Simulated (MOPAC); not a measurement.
# SnHBr2Cl (SMILES [Cl][SnH]([Br])[Br]): levels of theory compared

Aim: a comparison of 3 runs (PM3, PM6, PM7) of SnHBr2Cl. 

Program for the calculation: MOPAC 23.2.5.

6 further runs of the same task are left out: 1 that didn't finish, 5 set aside as unsound or not needed.

## Step 1: Starting point

SnHBr2Cl has 5 atoms, charge 0, and is taken as a singlet. SMILES: `[Cl][SnH]([Br])[Br]`. Geometry: a rough force-field guess.

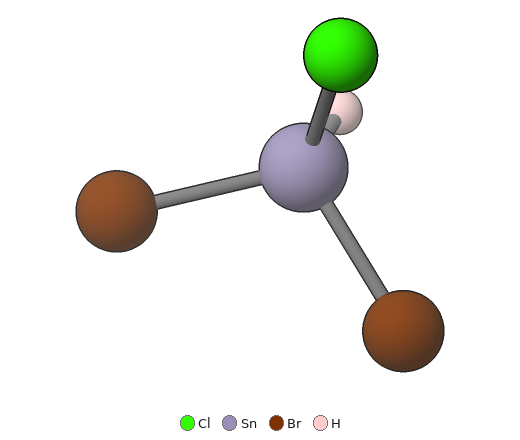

Viewed from a chosen angle; chlorine green, tin purple, bromine brown, hydrogen pink.

## Step 2: Energy and gradient at PM3 (run 1)

Contents of job.mop:

```
DISP BONDS GRADIENTS 1SCF PM3 AUX(PRECISION=6) T=10M THREADS=1
Br2ClHSn gradient

Cl    -1.308400 +1     0.225400 +1     1.901600 +1
Sn     0.045300 +1     0.125300 +1     0.004800 +1
Br     1.661200 +1    -1.751400 +1     0.311500 +1
Br    -1.267500 +1    -0.301700 +1    -2.051900 +1
H      0.919300 +1     1.628700 +1    -0.207400 +1
```

Started as:

```sh
$ mopac job.mop
```

job.out:

```text
MOPAC v23.2.5
PM3 CALCULATION RESULTS
[...]
           Empirical Formula: H Cl Sn Br2  =     5 atoms
      MOLECULAR POINT GROUP   :   C1
[...]
     SCF FIELD WAS ACHIEVED
[...]
                              SUM =        -47.10838 KCAL/MOL = FINAL HEAT OF FORMATION
          TOTAL ENERGY            =      -1123.24514 EV
          ELECTRONIC ENERGY       =      -2210.78110 EV
          CORE-CORE REPULSION     =       1087.53596 EV
          COSMO AREA              =        151.77 SQUARE ANGSTROMS
          COSMO VOLUME            =        148.51 CUBIC ANGSTROMS
          GRADIENT NORM           =         39.42510          =       17.63144 PER ATOM
          IONIZATION POTENTIAL    =         12.005613 EV
          HOMO LUMO ENERGIES (EV) =        -12.006 -4.113
          NO. OF FILLED LEVELS    =         13
          MOLECULAR WEIGHT        =        314.9589         POINT GROUP:  C1
[...]
                             CARTESIAN COORDINATES
   1   Cl       -1.308400000     0.225400000     1.901600000
   2   Sn        0.045300000     0.125300000     0.004800000
   3   Br        1.661200000    -1.751400000     0.311500000
   4   Br       -1.267500000    -0.301700000    -2.051900000
   5    H        0.919300000     1.628700000    -0.207400000
           Empirical Formula: H Cl Sn Br2  =     5 atoms
      MOLECULAR POINT GROUP   :   C1
[...]
              NET ATOMIC CHARGES AND DIPOLE CONTRIBUTIONS
  ATOM NO.   TYPE          CHARGE      No. of ELECS.   s-Pop       p-Pop
    1         Cl          -0.154646        7.1546     1.97779     5.17686
    2         Sn           0.844304        3.1557     1.16930     1.98639
    3         Br          -0.324254        7.3243     1.87802     5.44623
    4         Br          -0.325717        7.3257     1.87252     5.45320
    5          H          -0.039686        1.0397     1.03969
 DIPOLE           X         Y         Z       TOTAL
 POINT-CHG.     0.376     3.230     1.372     3.529
 HYBRID         0.089    -0.226    -0.308     0.392
 SUM            0.465     3.004     1.063     3.220
[...]
 * JOB ENDED NORMALLY *
[...]
```

It took 0.04 s on 1 thread of Arm Neoverse N1, shared host.

## Step 3: Energy and gradient at PM6 (run 2)

Contents of calc.mop:

```
PM6 1SCF BONDS GRADIENTS DISP AUX(PRECISION=6) THREADS=1
Br2ClHSn, PM6

Cl    -1.308400 1     0.225400 1     1.901600 1
Sn     0.045300 1     0.125300 1     0.004800 1
Br     1.661200 1    -1.751400 1     0.311500 1
Br    -1.267500 1    -0.301700 1    -2.051900 1
H      0.919300 1     1.628700 1    -0.207400 1
```

Started as:

```sh
$ mopac calc.mop
```

calc.out:

```text
MOPAC v23.2.5
PM6 CALCULATION RESULTS
[...]
           Empirical Formula: H Cl Sn Br2  =     5 atoms
      MOLECULAR POINT GROUP   :   C1
[...]
     SCF FIELD WAS ACHIEVED
[...]
                              SUM =        -52.94407 KCAL/MOL = FINAL HEAT OF FORMATION
          TOTAL ENERGY            =       -800.67992 EV
          ELECTRONIC ENERGY       =      -1818.29672 EV
          CORE-CORE REPULSION     =       1017.61681 EV
          COSMO AREA              =        151.77 SQUARE ANGSTROMS
          COSMO VOLUME            =        148.51 CUBIC ANGSTROMS
          GRADIENT NORM           =         42.39191          =       18.95824 PER ATOM
          IONIZATION POTENTIAL    =         11.093112 EV
          HOMO LUMO ENERGIES (EV) =        -11.093 -2.444
          NO. OF FILLED LEVELS    =         13
          MOLECULAR WEIGHT        =        314.9589         POINT GROUP:  C1
[...]
                             CARTESIAN COORDINATES
   1   Cl       -1.308400000     0.225400000     1.901600000
   2   Sn        0.045300000     0.125300000     0.004800000
   3   Br        1.661200000    -1.751400000     0.311500000
   4   Br       -1.267500000    -0.301700000    -2.051900000
   5    H        0.919300000     1.628700000    -0.207400000
           Empirical Formula: H Cl Sn Br2  =     5 atoms
      MOLECULAR POINT GROUP   :   C1
[...]
              NET ATOMIC CHARGES AND DIPOLE CONTRIBUTIONS
  ATOM NO.   TYPE          CHARGE      No. of ELECS.   s-Pop       p-Pop       d-Pop
    1         Cl          -0.361300        7.3613     1.99696     5.36229     0.00206
    2         Sn           0.972739        3.0273     1.22912     1.79814
    3         Br          -0.313872        7.3139     1.98907     5.32182     0.00299
    4         Br          -0.307312        7.3073     1.98837     5.31590     0.00304
    5          H           0.009745        0.9903     0.99025
 DIPOLE           X         Y         Z       TOTAL
 POINT-CHG.     1.892     3.356    -0.728     3.921
 HYBRID        -0.512    -0.912     0.092     1.050
 SUM            1.380     2.444    -0.637     2.878
[...]
 * JOB ENDED NORMALLY *
[...]
```

Wall time 0.04 s (1 thread of Arm Neoverse N1, shared host).

## Step 4: Energy and gradient at PM7 (run 3)

Contents of job.mop:

```
PM7 1SCF DISP GRADIENTS BONDS AUX(PRECISION=9) THREADS=1
Br2ClHSn, PM7

Cl -1.308400 1 0.225400 1 1.901600 1
Sn 0.045300 1 0.125300 1 0.004800 1
Br 1.661200 1 -1.751400 1 0.311500 1
Br -1.267500 1 -0.301700 1 -2.051900 1
H 0.919300 1 1.628700 1 -0.207400 1
```

Started as:

```sh
$ mopac job.mop
```

job.out:

```text
MOPAC v23.2.5
PM7 CALCULATION RESULTS
[...]
           Empirical Formula: H Cl Sn Br2  =     5 atoms
      MOLECULAR POINT GROUP   :   C1
[...]
     SCF FIELD WAS ACHIEVED
[...]
                              SUM =        -57.56959 KCAL/MOL = FINAL HEAT OF FORMATION
          TOTAL ENERGY            =       -817.34986 EV
          ELECTRONIC ENERGY       =      -1825.69348 EV
          CORE-CORE REPULSION     =       1008.34362 EV
          COSMO AREA              =        151.77 SQUARE ANGSTROMS
          COSMO VOLUME            =        148.51 CUBIC ANGSTROMS
          GRADIENT NORM           =         47.42390          =       21.20861 PER ATOM
          IONIZATION POTENTIAL    =         10.650582 EV
          HOMO LUMO ENERGIES (EV) =        -10.651 -1.361
          NO. OF FILLED LEVELS    =         13
          MOLECULAR WEIGHT        =        314.9589         POINT GROUP:  C1
[...]
                             CARTESIAN COORDINATES
   1   Cl       -1.308400000     0.225400000     1.901600000
   2   Sn        0.045300000     0.125300000     0.004800000
   3   Br        1.661200000    -1.751400000     0.311500000
   4   Br       -1.267500000    -0.301700000    -2.051900000
   5    H        0.919300000     1.628700000    -0.207400000
           Empirical Formula: H Cl Sn Br2  =     5 atoms
      MOLECULAR POINT GROUP   :   C1
[...]
              NET ATOMIC CHARGES AND DIPOLE CONTRIBUTIONS
  ATOM NO.   TYPE          CHARGE      No. of ELECS.   s-Pop       p-Pop       d-Pop
    1         Cl          -0.457537        7.4575     1.98965     5.46565     0.00223
    2         Sn           1.167903        2.8321     0.79898     2.03312
    3         Br          -0.358303        7.3583     1.94730     5.40954     0.00146
    4         Br          -0.352945        7.3529     1.94472     5.40673     0.00150
    5          H           0.000882        0.9991     0.99912
 DIPOLE           X         Y         Z       TOTAL
 POINT-CHG.     2.423     3.740    -1.211     4.618
 HYBRID        -0.807    -0.899     0.459     1.292
 SUM            1.616     2.842    -0.752     3.354
[...]
 * JOB ENDED NORMALLY *
[...]
```

Run time: 0.66 s. Hardware: 1 thread of Arm Neoverse N1, shared host.

## Step 5: All runs side by side

```
run  level  heat of formation (kcal/mol)  dipole moment (D)  HOMO energy (eV)  LUMO energy (eV)  wall time
  1    PM3                        -47.11               3.22            -12.01             -4.11     0.04 s
  2    PM6                        -52.94               2.88            -11.09             -2.44     0.04 s
  3    PM7                        -57.57               3.35            -10.65             -1.36     0.66 s
```

## Step 6: Outcome

| quantity | value |
| --- | --- |
| run 3: total energy | -30.03705 Eh |
| run 3: dipole moment | 3.35 D |
| run 3: HOMO energy | -10.65 eV |
| run 3: LUMO energy | -1.36 eV |
| run 3: HOMO–LUMO gap | 9.29 eV |
| run 3: dispersion energy | -2.84 kJ/mol |
| run 3: heat of formation at this unrelaxed shape | -57.6 kcal/mol |
| run 3: largest force on an atom | 1.207 eV/Å |

In words: The dipole moment (its size) runs from 2.88 D (PM6) to 3.35 D (PM7). The HOMO–LUMO gap runs from 7.89 eV (PM3) to 9.29 eV (PM7). Force-field and semi-empirical energies have zeros of their own, so their totals don't compare. All runs together took 0.74 s, the longest 0.66 s.
